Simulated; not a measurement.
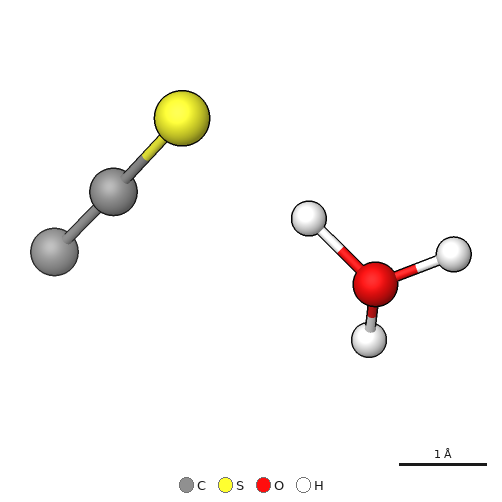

State: charge +1, singlet. The computed structure is the end point of a PBE0-D4/def2-TZVP optimisation. No frequency run is at hand to confirm it as a minimum.

### What is the molecular formula?

C₂H₃OS⁺, 7 atoms: 2 carbon, 3 hydrogen, 1 oxygen and 1 sulfur. Judged by distances it falls into 2 fragments: C2S, H3O.

### How many sets of symmetry-equivalent atoms are there?

7: 1 C, 1 C, 1 S, 1 O, 1 H, 1 H, 1 H.

Run time: the PBE0-D4/def2-TZVP run behind this (7 atoms in its input) needed 2.4 min of wall time on 2 threads of Intel Xeon Platinum 8175M. The host was shared with other jobs. The program was a development build.
